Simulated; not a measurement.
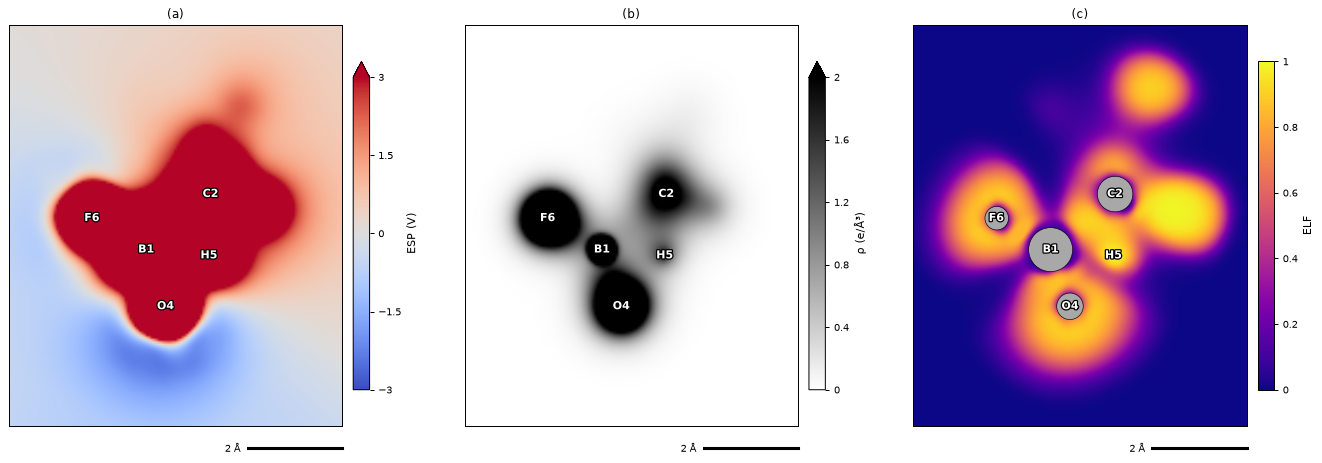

C2H6BFO. (a) electrostatic potential; (b) total electron density; (c) ELF on the plane of atoms H5, B1 and F6. Grey discs cover the atomic cores in the ELF map.

A transition-state structure; geometry: PBE0-D4/def2-TZVP.

Method: RKS PBE0-D4/def2-TZVPP.

Input file:

```
crystal:
  periodic: [false, false, false]
  atoms:
    - {symbol: B, position_ang: [-0.420514, -0.172269, 1.439904]}
    - {symbol: C, position_ang: [0.613699, 0.139522, -0.019408]}
    - {symbol: C, position_ang: [-0.227151, -0.129657, -1.257350]}
    - {symbol: O, position_ang: [-0.568728, 0.871056, 2.158467]}
    - {symbol: H, position_ang: [0.173789, 0.921348, 0.945305]}
    - {symbol: F, position_ang: [-0.814589, -1.436289, 1.423866]}
    - {symbol: H, position_ang: [1.343580, -0.642545, 0.204535]}
    - {symbol: H, position_ang: [1.229059, 1.042380, -0.164330]}
    - {symbol: H, position_ang: [-0.949254, 0.672486, -1.421899]}
    - {symbol: H, position_ang: [0.400292, -0.201531, -2.147786]}
    - {symbol: H, position_ang: [-0.780083, -1.064601, -1.161304]}
basis:
  gaussian: {orbitals: def2-TZVPP}
hamiltonian: {xc: pbe0, dispersion: d4}
output: {orbitals: {seedname: orbitals}}
```

Run with:

```sh
dft run in.yaml --threads 4 --pin off --events-out ev --progress --plain --max-ram 9574MiB
```

What does the map show?

The plane passes through B, C, O, H and F nuclei. B–O (1.28 Å): the density is about 2.6 e/Å³ at the midpoint; the ELF peaks at about 0.85 between the atoms, as expected for a polar covalent bond. B–F (1.32 Å): the density is about 2.2 e/Å³ at the midpoint; the ELF peaks at about 0.85 between the atoms: a shared but strongly polarised pair. B–H (1.34 Å): ρ is about 0.82 e/Å³ halfway; the ELF climbs to about 0.95 towards the hydrogen, as it does in any bond to H. The ELF also peaks beside O4 and F6, away from the bonds: lone-pair regions. Outside the dense part of the molecule the potential is most negative (−2.4 V) near O4.

Cost: the PBE0-D4/def2-TZVPP run behind this (11 atoms in its input) took 2 s (wall time) on 4 threads of Arm Neoverse V2. The host was shared, so the time is rough. The program was a development build.
